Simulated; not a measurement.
C2H5ClSi

Input file:

```
crystal:
  periodic: [false, false, false]
  atoms:
    - { symbol: C, position_ang: [-0.395, 1.32403, -0.05139] }
    - { symbol: C, position_ang: [-0.43393, -0.14324, 0.30673] }
    - { symbol: Si, position_ang: [0.74774, -1.3478, -0.16812] }
    - { symbol: Cl, position_ang: [0.57209, -3.28158, 0.38758] }
    - { symbol: H, position_ang: [0.49964, 1.81174, 0.33447] }
    - { symbol: H, position_ang: [-0.40836, 1.47822, -1.12971] }
    - { symbol: H, position_ang: [-1.25886, 1.8308, 0.36909] }
    - { symbol: H, position_ang: [-1.27591, -0.45123, 0.91312] }
    - { symbol: H, position_ang: [1.95258, -1.22094, -0.96177] }
basis:
  gaussian: { orbitals: "6-31G*" }
hamiltonian:
  xc: pbe0
  dispersion: d4
relax:
  f_tol: 0.02
  max_steps: 50
output:
  orbitals: {}
```

Run with:

```sh
dft run input.yaml --threads 1 --pin off --max-ram 2048MiB --backend cpu --events-out ev --progress --plain --runs-dir out
```

The fields are those of the relaxed geometry.

The calculation used RKS PBE0-D4/6-31G*.

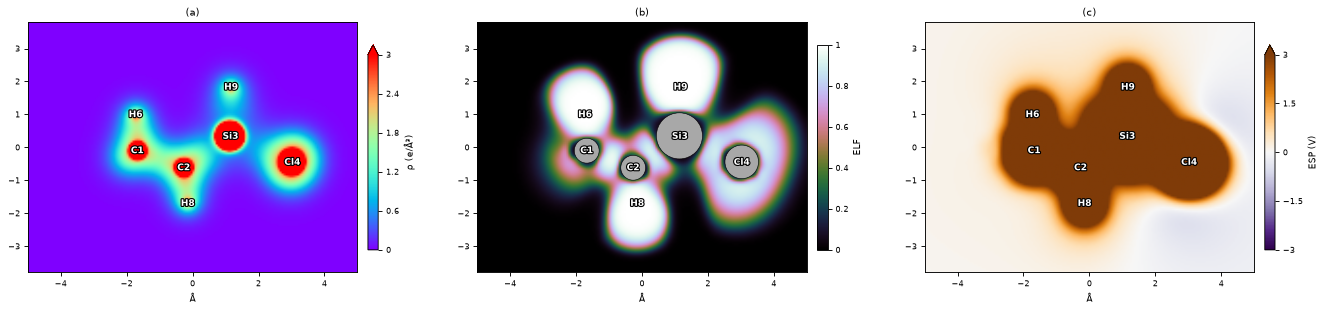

Figure 1. (a) total electron density; (b) electron localisation function; (c) electrostatic potential on the plane of atoms Cl4, Si3 and H9. Grey discs cover the atomic cores in the ELF map.

Question: What do the fields say about this system?

Answer: The plane passes through C, Si, Cl and H nuclei.
C–C (1.50 Å): ρ at the midpoint is about 1.7 e/Å³; the ELF peaks at about 0.95 between the atoms: localised, covalent bonding.
C–Si (1.70 Å): ρ at the midpoint is about 1.1 e/Å³; the ELF peaks at about 0.90 between the atoms (localised, covalent bonding).
Si–Cl (2.05 Å): the density is about 0.89 e/Å³ at the midpoint; the ELF peaks at about 0.90 between the atoms, as expected for a polar covalent bond.
C–H (1.09 Å): ρ at the midpoint is about 1.9 e/Å³; the ELF climbs to about 1 towards the hydrogen, as it does in any bond to H (a covalent bond by its length).
Si–H (1.48 Å): the density is about 0.79 e/Å³ at the midpoint; the ELF climbs to about 1 towards the hydrogen.
The ELF also peaks beside Cl4, away from the bonds: lone-pair regions.
In this plane, outside the dense part of the molecule, the potential is most negative (−0.5 V) near Cl4.

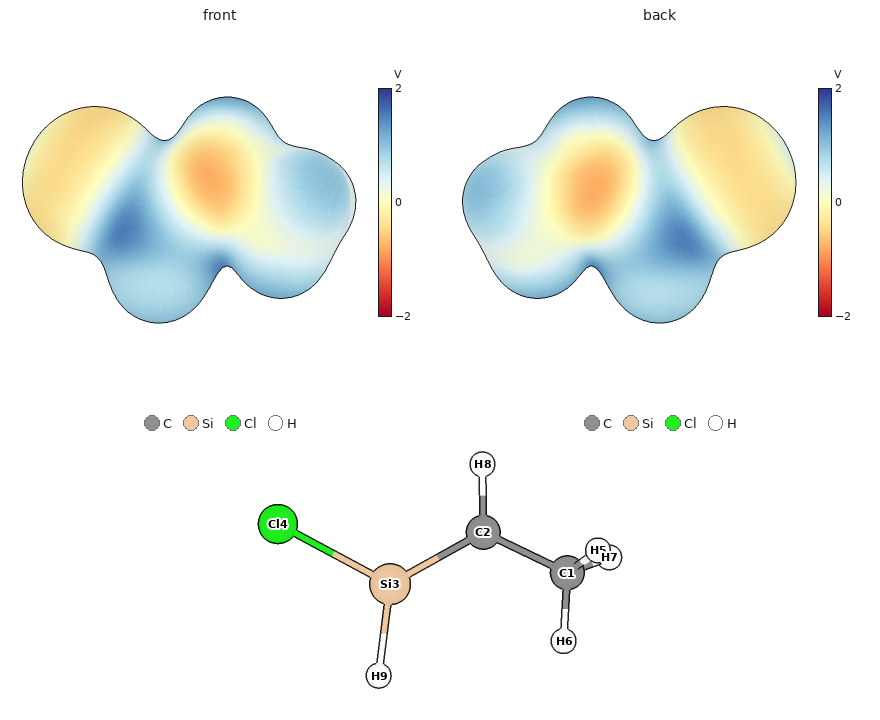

Figure 2. The electrostatic potential painted on the density surface at 0.004 e/bohr³, seen from the front and from behind; the colour scale runs from red (negative) to blue (positive). The bare structure is drawn below in the same view.

Question: Which sites attract a positive test charge, and which a negative one?

Answer: A positive charge is drawn to the negative regions and a negative charge to the positive ones. The most negative region (about −0.8 V, or −18 kcal/mol for a unit charge) lies over the π face of C2, the most positive (about +1.5 V, or +35 kcal/mol for a unit charge) over Si3. Cl4 shows a σ-hole: about +0.3 V, or +7 kcal/mol for a unit charge at the tip opposite its bond, against about −0.3 V, or −7 kcal/mol for a unit charge on its flanks.

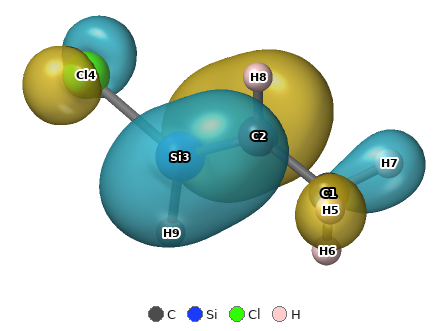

Figure 3. One frontier orbital at ±0.1 Å⁻³ᐟ² (yellow and cyan are the two phases), seen at a tilt.

Question: Which orbital is it: HOMO or LUMO?

Answer: The HOMO, at −6.16 eV. It lies mainly on C2 (about 40 %), Si3 (about 35 %), Cl4 (about 5 %) and C1 (about 5 %); π-bonding across C2–Si3.

The PBE0-D4/6-31G* relaxation behind this (9 atoms in its input) needed 27 s (wall time) on one thread of Intel Xeon 6975P-C (Granite Rapids), with a peak memory of 0.17 GiB. The host was shared, so the time is rough. The program was a development build.
